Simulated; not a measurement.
## Single-point calculation of GdPd

System: GdPd (Cmcm, 4 atoms in the cell).
Method: DFT PBE, scalar-relativistic, plane waves, PAW, spin-polarised.

The structure was built on a prototype by a generator; it need not be a known phase. Figures and captions count atoms from 1; the log counts them from 0 in places.

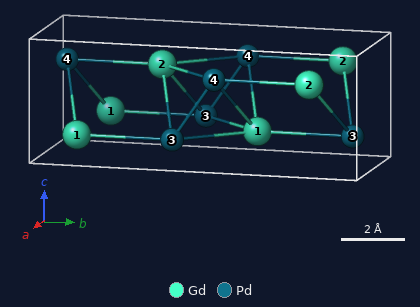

Fig. 1: The structure as given in the input (ball-and-stick view of the cell 2 times as large as that of the calculation, set on its symmetry axes, seen slightly off an axis; atoms are numbered from 1 in the order of the input). An atom can appear more than once, as a periodic image. Near neighbours in the periodic cell (some may lie outside the picture): Gd has 7 Pd at 3.02 to 3.16 Å; Pd has 7 Gd at 3.02 to 3.16 Å and 2 Pd at 2.46 Å.

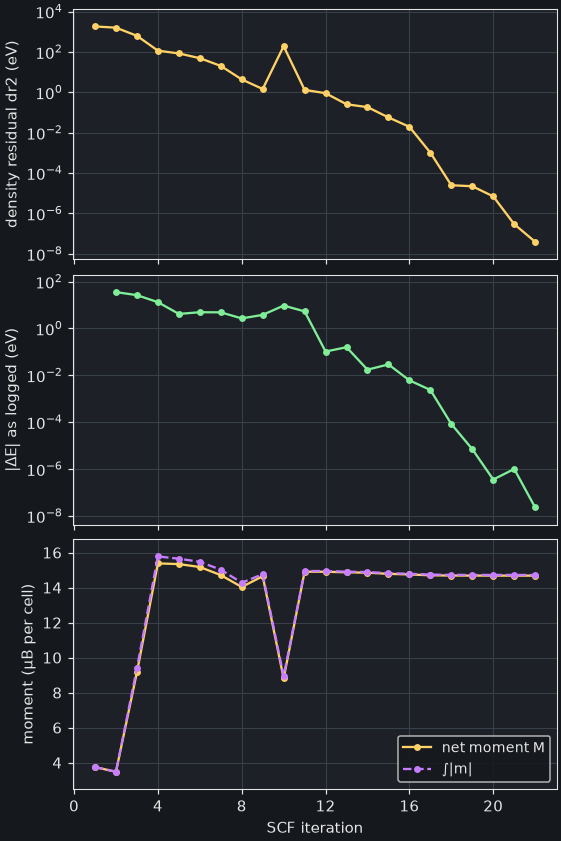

Fig. 2: Convergence of the self-consistent field: density residual dr2, size of the energy change and magnetic moment against the SCF iteration. The residual comes down, with one marked jump up, by a factor of about 150, at step 10. The net moment goes from 3.7 to 14.7 μB per cell.

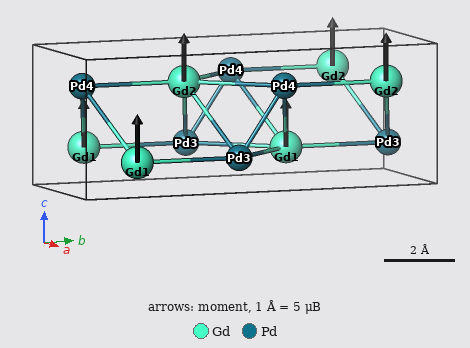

Fig. 3: Magnetic moments of the sites as black arrows (ball-and-stick view of the cell 2 times as large as that of the calculation, set on its symmetry axes, seen slightly off an axis; atoms are numbered from 1 in the order of the input); small moments hardly show. The run is collinear, so the axis drawn is arbitrary. Site moments: Gd1, Gd2 (7.04 μB). They are counted near the atoms and needn't add up to the moment of the cell.

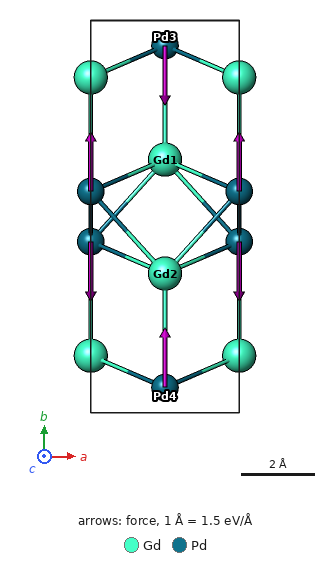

Fig. 4: Forces on the atoms as pink arrows (ball-and-stick view of the cell 2 times as large as that of the calculation, set on its symmetry axes, along the c axis; atoms are numbered from 1 in the order of the input); the smallest are left out. The largest act on Pd3, Pd4 (2.51 eV/Å). The geometry is not a stationary point of this energy.

The input that produced these results follows, with the program's output.

**Input file**
```yaml
crystal:
  lattice:
    - [2.05604047, -5.43316046, 0.0]
    - [2.05604047, 5.43316046, 0.0]
    - [0.0, 0.0, 4.05188124]
  atoms:
    - { symbol: Gd, position: [0.85475, 0.14525, 0.25], spin: 7.0 }
    - { symbol: Gd, position: [0.14525, 0.85475, 0.75], spin: 7.0 }
    - { symbol: Pd, position: [0.564, 0.436, 0.25] }
    - { symbol: Pd, position: [0.436, 0.564, 0.75] }
basis:
  ecutwfc: 420
kpoints:
  mp_grid: { grid: [6, 6, 4] }
hamiltonian:
  xc: pbe
scf:
  occupations: { method: gaussian, width: 0.1 }
  lower_state_search: "off"
output:
  forces: true
  stress: true
  eigenvalues: true
  populations: true
  hubbard: { sites: [{ species: Gd, l: f }] }
magnetization:
  spin_polarized: true
```

Launch command:
```bash
dft run input.yaml --threads 8 --pin off --max-ram 14336MiB --backend cpu --events-out ev --progress --plain --runs-dir out
```

**The program's output**
```
Gd: projections on atomic orbitals take those of the free atom [Kr 4d10] 4f7 5s2 5p6 5d1 6s2, of charge +0.00 (hamiltonian.pseudopotentials.projection_atoms); the dataset's partial waves leave at most 2.5e-4 of an orbital's norm unspanned inside its sphere
Engine: dft, aarch64-unknown-linux-gnu
Pseudopotentials: kind: paw
Pseudopotential: Gd, paw, valence charge 18, recommended cutoff 420 eV (normal), Gd.paw
Pseudopotential: Pd, paw, valence charge 18, recommended cutoff 420 eV (normal), Pd.paw
Functional definition: PBE
  parameter kappa = 0.804
  parameter beta = 0.06672455060314922
  exchange = pbe_x(kappa = kappa, mu = beta*pi^2/3)
  correlation = pbe_c(beta = beta)
Crystal: 4 atoms, lattice volume = 90.525 Å³
Basis set: ecut = 420 eV, 1785 PW (Γ), exchange–correlation on 80×80×60 points (8 copies of the dense FFT grid, shifted against one another)
Bands: 52, of which v1, the nominal top of the filled ones, is band 36 counted from 1 (35 counted from 0)
Symmetry: 8 space group operations
Space group: Cmcm (ITA 63), of the structure as read, at distance tolerance 4.5e-5 Å
Magnetic group: BNS 63.457 (UNI 555), of the structure as read, at distance tolerance 4.5e-5 Å
k-points: 39 of 144
Non-local potential: Gd, projectors of the file, l = 0: 3, l = 1: 2, l = 2: 2, l = 3: 3
Non-local potential: Pd, projectors of the file, l = 0: 2, l = 1: 2, l = 2: 2, l = 3: 1
PAW form: soft (Blöchl's): semilocal exchange-correlation on the pseudo side does not see the compensation charge
PAW one-centre angular grid: Gd, 590 points (default); XC on 64 Gauss nodes
PAW one-centre angular grid: Pd, 590 points (default); XC on 64 Gauss nodes
Initial density: superposition of atomic densities (chi_scale 0.1, normalization cell, long waves kept (reshape's long-wave potential 0.01 eV rms))
Starting moments: Σ|m| = 14 μB on 2 of 4 sites
Initial wavefunctions: pseudopotential atomic-orbital guess
Functional: x = pbe(κ = 0.804, μ = 0.2195149727645171), c = pbe(β = 0.06672455060314922)
SCF iter   1: F=—  HF=-32697.452525 eV  |F-HF|=—  |Δ(HF+E_count)|=         —  Δρ=7.62e-1 (↑3.84e-1 ↓7.62e-1)  dr2=1.85e3  dr2_m=4.95e1  M=3.748 μB ∫|m|=3.749 μB  β_m=0.02  ethr=3.10e-3  ⟨swp⟩=5.7  Hψ=12882  notcnv=0
Mixer restart at iter 1: flushing history
preconditioner: auto → Kerker (q_TF=auto, 2.626 Å⁻¹)  [metal: Δε(μ)=0.012 eV  Ē_g=10.922 eV  σ=0.100 eV  W_gap=0.07  n_scr=26 (ndim 8)  ℏωp=28.1 eV  f_vac=0.000  D(μ)=5.14/eV (n_scr^D=42)]
spin=Collinear: Kerker preconditioning applied to the charge; magnetization (m = ρ↑ − ρ↓) channel mixes plain (no charge-response kernel on spin).
SCF iter   2: F=—  HF=-32661.771162 eV  |F-HF|=—  |Δ(HF+E_count)|=    3.57e1  Δρ=7.02e-1 (↑3.62e-1 ↓7.02e-1)  dr2=1.61e3  dr2_m=4.21e1  M=3.477 μB ∫|m|=3.486 μB  β_m=0.03  ethr=3.10e-3  ⟨swp⟩=3.1  Hψ=8410  notcnv=0  defer=463
Mixer restart at iter 2: flushing history
SCF iter   3: F=—  HF=-32635.294806 eV  |F-HF|=—  |Δ(HF+E_count)|=    2.65e1  Δρ=3.02e-1 (↑3.02e-1 ↓2.98e-1)  dr2=6.36e2  dr2_m=4.07e0  M=9.162 μB ∫|m|=9.393 μB  β_m=0.06  ethr=3.10e-3  ⟨swp⟩=3.3  Hψ=8010  notcnv=0  defer=454
Mixer restart at iter 3: flushing history
SCF iter   4: F=—  HF=-32621.950678 eV  |F-HF|=—  |Δ(HF+E_count)|=    1.33e1  Δρ=2.87e-1 (↑2.10e-1 ↓2.87e-1)  dr2=1.17e2  dr2_m=3.79e1  M=15.380 μB ∫|m|=15.778 μB  β_m=0.16  ethr=3.10e-3  ⟨swp⟩=4.4  Hψ=8759  notcnv=0  defer=314
Mixer restart at iter 4: flushing history
SCF iter   5: F=—  HF=-32617.762871 eV  |F-HF|=—  |Δ(HF+E_count)|=    4.19e0  Δρ=2.49e-1 (↑1.78e-1 ↓2.49e-1)  dr2=8.50e1  dr2_m=2.84e1  M=15.343 μB ∫|m|=15.650 μB  β_m=0.25  ethr=3.10e-3  ⟨swp⟩=3.0  Hψ=6904  notcnv=0  defer=271
Mixer restart at iter 5: flushing history
SCF iter   6: F=—  HF=-32612.812417 eV  |F-HF|=—  |Δ(HF+E_count)|=    4.95e0  Δρ=1.96e-1 (↑1.34e-1 ↓1.96e-1)  dr2=4.96e1  dr2_m=1.73e1  M=15.175 μB ∫|m|=15.473 μB  β_m=0.42  ethr=3.10e-3  ⟨swp⟩=2.8  Hψ=7455  notcnv=0  defer=271
Mixer restart at iter 6: flushing history
SCF iter   7: F=—  HF=-32607.921279 eV  |F-HF|=—  |Δ(HF+E_count)|=    4.89e0  Δρ=1.23e-1 (↑8.03e-2 ↓1.23e-1)  dr2=2.05e1  dr2_m=6.57e0  M=14.713 μB ∫|m|=15.020 μB  β_m=0.81  ethr=3.10e-3  ⟨swp⟩=2.8  Hψ=8277  notcnv=0  defer=293
Mixer restart at iter 7: flushing history
SCF iter   8: F=—  HF=-32605.216299 eV  |F-HF|=—  |Δ(HF+E_count)|=    2.70e0  Δρ=3.14e-2 (↑2.32e-2 ↓3.14e-2)  dr2=4.39e0  dr2_m=2.18e-1  M=14.035 μB ∫|m|=14.278 μB  β_m=0.30  ethr=3.10e-3  ⟨swp⟩=3.0  Hψ=7878  notcnv=0  defer=297
Mixer restart at iter 8: flushing history
spin-set hold released at iteration 8 (site moments contracting): the magnetisation degrees of freedom join the quasi-Newton model from the next iteration; the mixer history was flushed
SCF iter   9: F=—  HF=-32609.022014 eV  |F-HF|=—  |Δ(HF+E_count)|=    3.81e0  Δρ=4.22e-2 (↑1.83e-2 ↓4.22e-2)  dr2=1.47e0  dr2_m=4.85e-1  M=14.650 μB ∫|m|=14.766 μB  β_m=0.65  ethr=3.10e-3  ⟨swp⟩=2.3  Hψ=6462  notcnv=0  defer=250
SCF iter  10: F=—  HF=-32618.520351 eV  |F-HF|=—  |Δ(HF+E_count)|=    9.50e0  Δρ=3.81e-1 (↑8.62e-2 ↓3.81e-1)  dr2=1.94e2  dr2_m=2.73e1  M=8.809 μB ∫|m|=8.942 μB  β_m=0.39  ethr=2.04e-3  ⟨swp⟩=4.0  Hψ=10232  notcnv=0  defer=250  recentre
SCF iter  11: F=—  HF=-32613.143505 eV  |F-HF|=—  |Δ(HF+E_count)|=    5.38e0  Δρ=3.03e-2 (↑9.16e-3 ↓3.03e-2)  dr2=1.33e0  dr2_m=1.29e-1  M=14.907 μB ∫|m|=14.947 μB  β_m=0.37  ethr=2.04e-3  ⟨swp⟩=3.9  Hψ=9966  notcnv=0  defer=288
SCF iter  12: F=—  HF=-32613.039106 eV  |F-HF|=—  |Δ(HF+E_count)|=   1.04e-1  Δρ=2.68e-2 (↑6.15e-3 ↓2.68e-2)  dr2=9.12e-1  dr2_m=1.22e-1  M=14.904 μB ∫|m|=14.944 μB  β_m=0.69  ethr=1.85e-3  ⟨swp⟩=1.9  Hψ=5483  notcnv=0  defer=269
SCF iter  13: F=—  HF=-32612.879822 eV  |F-HF|=—  |Δ(HF+E_count)|=   1.59e-1  Δρ=1.34e-2 (↑2.52e-3 ↓1.34e-2)  dr2=2.58e-1  dr2_m=3.25e-2  M=14.873 μB ∫|m|=14.910 μB  β_m=0.68  ethr=1.27e-3  ⟨swp⟩=2.2  Hψ=5875  notcnv=0  defer=278
SCF iter  14: F=—  HF=-32612.862366 eV  |F-HF|=—  |Δ(HF+E_count)|=   1.75e-2  Δρ=1.25e-2 (↑2.19e-3 ↓1.25e-2)  dr2=1.86e-1  dr2_m=3.17e-2  M=14.849 μB ∫|m|=14.886 μB  β_m=0.49  ethr=3.59e-4  ⟨swp⟩=1.0  Hψ=3782  notcnv=0  defer=278
SCF iter  15: F=—  HF=-32612.833113 eV  |F-HF|=—  |Δ(HF+E_count)|=   2.93e-2  Δρ=6.75e-3 (↑1.34e-3 ↓6.75e-3)  dr2=5.75e-2  dr2_m=9.56e-3  M=14.786 μB ∫|m|=14.824 μB  β_m=0.51  ethr=2.58e-4  ⟨swp⟩=1.5  Hψ=4408  notcnv=0  defer=278
SCF iter  16: F=—  HF=-32612.826997 eV  |F-HF|=—  |Δ(HF+E_count)|=   6.12e-3  Δρ=4.09e-3 (↑7.88e-4 ↓4.09e-3)  dr2=1.97e-2  dr2_m=3.75e-3  M=14.749 μB ∫|m|=14.788 μB  β_m=0.46  ethr=7.98e-5  ⟨swp⟩=1.5  Hψ=4772  notcnv=0  defer=278
SCF iter  17: F=—  HF=-32612.824622 eV  |F-HF|=—  |Δ(HF+E_count)|=   2.38e-3  Δρ=7.87e-4 (↑1.91e-4 ↓7.87e-4)  dr2=1.03e-3  dr2_m=9.39e-5  M=14.702 μB ∫|m|=14.743 μB  β_m=0.46  ethr=2.74e-5  ⟨swp⟩=2.0  Hψ=5062  notcnv=0  defer=278
SCF iter  18: F=—  HF=-32612.824538 eV  |F-HF|=—  |Δ(HF+E_count)|=   8.40e-5  Δρ=2.04e-4 (↑1.51e-4 ↓2.04e-4)  dr2=2.51e-5  dr2_m=2.19e-5  M=14.686 μB ∫|m|=14.726 μB  β_m=0.73  ethr=1.43e-6  ⟨swp⟩=2.4  Hψ=5489  notcnv=0  defer=278
SCF iter  19: F=—  HF=-32612.824545 eV  |F-HF|=—  |Δ(HF+E_count)|=   7.10e-6  Δρ=1.07e-4 (↑5.48e-5 ↓1.07e-4)  dr2=2.24e-5  dr2_m=2.60e-6  M=14.685 μB ∫|m|=14.724 μB  β_m=0.76  ethr=3.48e-8  ⟨swp⟩=2.0  Hψ=6109  notcnv=0  defer=278
SCF iter  20: F=—  HF=-32612.824546 eV  |F-HF|=—  |Δ(HF+E_count)|=   3.58e-7  Δρ=8.38e-5 (↑1.35e-5 ↓8.38e-5)  dr2=7.02e-6  dr2_m=1.51e-6  M=14.684 μB ∫|m|=14.723 μB  β_m=0.70  ethr=3.11e-8  ⟨swp⟩=1.6  Hψ=4202  notcnv=0  defer=278
SCF iter  21: F=—  HF=-32612.824545 eV  |F-HF|=—  |Δ(HF+E_count)|=   1.01e-6  Δρ=9.01e-6 (↑9.01e-6 ↓6.76e-6)  dr2=2.97e-7  dr2_m=9.52e-9  M=14.682 μB ∫|m|=14.722 μB  β_m=0.77  ethr=9.74e-9  ⟨swp⟩=2.3  Hψ=5821  notcnv=0  defer=278
SCF iter  22: F=-32612.824545 eV  HF=-32612.824545 eV  |F-HF|=1.13e-8  |Δ(HF+E_count)|=   2.30e-8  Δρ=4.03e-6 (↑2.35e-6 ↓4.03e-6)  dr2=3.95e-8  dr2_m=1.60e-9  M=14.682 μB ∫|m|=14.721 μB  ethr=1.39e-10  ⟨swp⟩=12.8  Hψ=19017  notcnv=0
SCF 1 converged in 22 iterations: F = -32612.824545 eV  dr2 = 3.95e-8
  greatest PAW one-centre occupation: 0.999 electrons in one spin orbital (limit 2), on the Gd atom at site 1 (counted from 0), in its partial waves of l = 0
SCF converged after 22 iterations
Magnetization: 14.6821 μB (43.3411 up, 28.6589 down)
Absolute magnetization: 14.7250 μB (∫|ρ↑−ρ↓|, with the PAW one-centre terms)
Spin contamination: 0.0463 ħ² per cell (⟨S²⟩ above its minimum at these occupations)
Per-site moments (μB) at R_I (Å): [(7.042511069775351, 1.2451235831933094), (7.04251106977535, 1.2451235831933094), (-0.000759013301276616, 1.0136937036304003), (-0.0007590133012761712, 1.0136937036304003)]
Free energy (F): -32612.824545 eV
Harris-Foulkes:  -32612.824545 eV  (|F-HF|=1.13e-8)
Internal energy: -32612.804743 eV  (E = F + TS)
E sigma→0 (E₀):  -32612.814644 eV
Entropy (-TS):   -0.019801 eV (-4.950 meV/atom)
Fermi energy:    15.917646 eV
--- Per-component energies (eV) ---
  E_band       = -382.077827
  E_kinetic    = 1840.792013
  E_local      = -8661.974503  (includes V_loc(G=0)·N_el)
  E_nonlocal   = 1011.847664
  E_hartree    = 3615.603023
  E_xc         = -807.162248
  E_vxc        = -933.387941  (∫ρ·V_xc dr)
  E_paw        = -20401.038271  (= ΣΔE_a)
  E_vpaw       = -870.560791  (= ΣTr[D̂ρ^β])
  E_aug_tail   = 0.000396  (compensation charges beyond the density's cutoff)
  E_ewald      = -9210.872816
  E_smearing   = -0.019801  (= −TS)
  E_closure    = 0.000000  (closes the sum)
  Σ components = -32612.824545   (vs F -32612.824545, Δ=0.00e0)
--- Forces (eV/Å), atoms counted from 1 ---
  atom   1  Gd     0.00000000     0.02534595     0.00000000
  atom   2  Gd     0.00000000    -0.02534595     0.00000000
  atom   3  Pd     0.00000000    -2.51491246     0.00000000
  atom   4  Pd     0.00000000     2.51491246     0.00000000
  max |Σ_I F_I| component: 0.00e0 eV/Å
--- Stress (GPa, compression-positive) ---
        1.457124       0.000000       0.000000
        0.000000       6.429732       0.000000
        0.000000       0.000000      13.680581
  P = ⅓ Tr σ = 7.1891 GPa (71.891 kbar)
--- Band table (eV; the first three rows and the last of 78) ---
  k-point 0 ↑: bands = ["-69.0086", "-68.9301", "-34.9703", "-34.7796", "-34.7245", "-34.6510", "-34.6096", "-34.5280", "-29.3390", "-29.2934", "-6.9786", "-6.8022", "-6.7530", "-6.6206", "-6.6042", "-6.5989", "9.5598", "10.7587", "10.9365", "10.9830", "11.0497", "11.0997", "11.1207", "11.1787", "11.1797", "11.1937", "11.2086", "11.2104", "11.2397", "11.2412", "11.2436", "11.3785", "11.4634", "11.5021", "11.7786", "12.2978", "12.4672", "13.1130", "13.3574", "13.4820", "13.9688", "14.0566", "16.5758", "16.5791", "16.8742", "17.3316", "17.4132", "17.8513", "19.1445", "19.5400", "20.1772", "20.5464"]
  k-point 1 ↑: bands = ["-68.9971", "-68.9416", "-34.9553", "-34.8228", "-34.7137", "-34.6617", "-34.5852", "-34.5253", "-29.3295", "-29.2973", "-6.9212", "-6.8464", "-6.7328", "-6.6984", "-6.6418", "-6.6390", "10.3462", "10.6485", "11.0269", "11.0626", "11.0841", "11.1317", "11.1538", "11.1833", "11.1919", "11.1922", "11.2106", "11.2211", "11.2316", "11.2320", "11.2378", "11.2411", "11.6966", "11.7916", "12.0105", "12.0734", "12.4219", "12.5017", "13.0490", "13.8243", "14.1432", "14.8244", "15.7937", "16.2629", "16.7274", "16.8587", "17.2909", "17.8819", "19.2125", "19.6421", "20.1372", "20.4438"]
  k-point 2 ↑: bands = ["-68.9694", "-68.9694", "-34.9020", "-34.9020", "-34.6876", "-34.6876", "-34.5429", "-34.5429", "-29.3107", "-29.3107", "-6.8625", "-6.8625", "-6.7520", "-6.7520", "-6.6850", "-6.6850", "10.9469", "10.9469", "11.1209", "11.1209", "11.1343", "11.1343", "11.1712", "11.1712", "11.1991", "11.1991", "11.2101", "11.2101", "11.2521", "11.2521", "11.3644", "11.3644", "11.8429", "11.8429", "12.0300", "12.0300", "12.3205", "12.3205", "13.3753", "13.3753", "14.1314", "14.1314", "16.5620", "16.5620", "16.6472", "16.6472", "16.8183", "16.8183", "19.9837", "19.9837", "20.4834", "20.4834"]
  k-point 38 ↓: bands = ["-68.9706", "-68.9706", "-34.9058", "-34.9058", "-34.6857", "-34.6857", "-34.5471", "-34.5471", "-26.1967", "-26.1967", "-4.7690", "-4.7690", "-4.3921", "-4.3921", "-4.2930", "-4.2930", "11.2537", "11.2537", "11.6919", "11.6919", "12.1568", "12.1568", "13.0575", "13.0575", "13.4004", "13.4004", "13.7318", "13.7318", "15.8546", "15.8546", "16.3423", "16.3423", "16.3722", "16.3722", "16.3922", "16.3922", "16.3978", "16.3978", "16.4658", "16.4658", "16.5425", "16.5425", "16.7792", "16.7792", "18.3577", "18.3577", "18.8962", "18.8962", "20.2449", "20.2449", "20.6178", "20.6178"]
--- Löwdin populations: 4 sites ---
  site symbol       q [e]    m [muB]
     0     Gd     18.4038     7.3289
     1     Gd     18.4038     7.3289
     2     Pd     17.2672    -0.0053
     3     Pd     17.2672    -0.0053
  spilling = 0.009139 (of n_electrons = 72.000000)
--- Occupation matrices: 2 shells (Löwdin-built; ε = 2.00e-2, provisional) ---
  Gd0 f_4F: site group C2v (mm2)
  Gd0 f_4F up     Tr n = 6.9955  λ = 0.999 0.999 0.999 0.999 0.999 0.999 1.000  [7× z3 0.14 A1(0.29)]
  Gd0 f_4F dn     Tr n = 0.1268  λ = 0.007 0.010 0.013 0.014 0.021 0.026 0.035  [7× z3 0.14 A1(0.29)]
  Gd1 f_4F: site group C2v (mm2)
  Gd1 f_4F up     Tr n = 6.9955  λ = 0.999 0.999 0.999 0.999 0.999 0.999 1.000  [7× z3 0.14 A1(0.29)]
  Gd1 f_4F dn     Tr n = 0.1268  λ = 0.007 0.010 0.013 0.014 0.021 0.026 0.035  [7× z3 0.14 A1(0.29)]
  Tr n, λ and their labels are of the run-group-symmetrised matrices; stabiliser: 8 of 16 elements of G0×{1,Θ} (closed), max defect 9.1e-16 at τ = 4.2e-3
```

**File populations.tsv**
```
# site	symbol	l	j	q_up	q_dn
# orbitals = lowdin
# n_electrons = 72.000000
# spilling = 0.009139
# projection_atom_Gd: [Kr 4d10] 4f7 5s2 5p6 5d1 6s2
0	Gd	0_5S	-	0.987846	0.988979
0	Gd	0_6S	-	0.530740	0.494663
0	Gd	1_5P	-	2.992659	2.983671
0	Gd	2_5D	-	1.359609	0.943301
0	Gd	3_4F	-	6.995478	0.126812
1	Gd	0_5S	-	0.987846	0.988979
1	Gd	0_6S	-	0.530740	0.494663
1	Gd	1_5P	-	2.992659	2.983671
1	Gd	2_5D	-	1.359609	0.943301
1	Gd	3_4F	-	6.995478	0.126812
2	Pd	0_4S	-	0.996396	0.995532
2	Pd	1_4P	-	2.993773	2.992208
2	Pd	2_4D	-	4.640784	4.648529
3	Pd	0_4S	-	0.996396	0.995532
3	Pd	1_4P	-	2.993773	2.992208
3	Pd	2_4D	-	4.640784	4.648529
```

**Results in brief**

- outcome: converged
- space group (tolerance 0.01 Å): Cmcm (63)
- electrons treated: 72
- free energy: −32612.8245 eV
- Fermi energy: 15.918 eV
- gap on the k-point mesh: none (metallic)
- net moment of the cell: 14.68 μB
- integrated absolute moment: 14.73 μB
- pressure: 7.19 GPa
- largest force (length of the vector): 2.515 eV/Å
- hardware: 8 threads of Arm Neoverse V2, 24 GiB of memory available, shared host
- wall time: 6.5 s (CPU time 48 s)
- peak memory: 0.73 GiB

**Notes**

The electronic state found may not be the lowest one.
